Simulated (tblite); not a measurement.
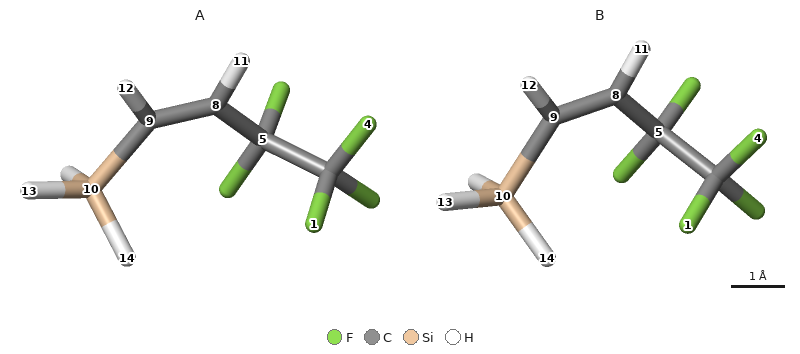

Two geometries of C₄H₅F₅Si, drawn at one scale. One is the start of a relaxation, the other its converged end. Style: stick. Shown at a tilt.

Computed with GFN2-xTB geometry optimisation, gas phase in tblite. 

Which one is relaxed?

Answer. Structure B is the relaxed one. An F atom moves most after the best rigid fit: 0.50 Å. By element the largest moves are F 0.50 Å, H 0.39 Å, C 0.27 Å, Si 0.26 Å. Near-neighbour distances that change, for instance: C–Si 1.826 → 1.899 Å, C–C 1.526 → 1.497 Å, H–Si 1.486 → 1.458 Å, C–F 1.358 → 1.335 Å. Among the angles between lasting bonds that change: C–C–C 130.5° → 124.5°, C–C–H 117.9° → 123.8°, Si–C–H 112.1° → 116.5°. After 103 geometry steps the energy has fallen by 5.39 kcal/mol.

The GFN2-xTB geometry optimisation behind this (15 atoms in its input) needed 3.5 s on one thread of Intel Xeon at 2.5 GHz, with a peak memory of 0.18 GiB. The host was shared with other jobs.
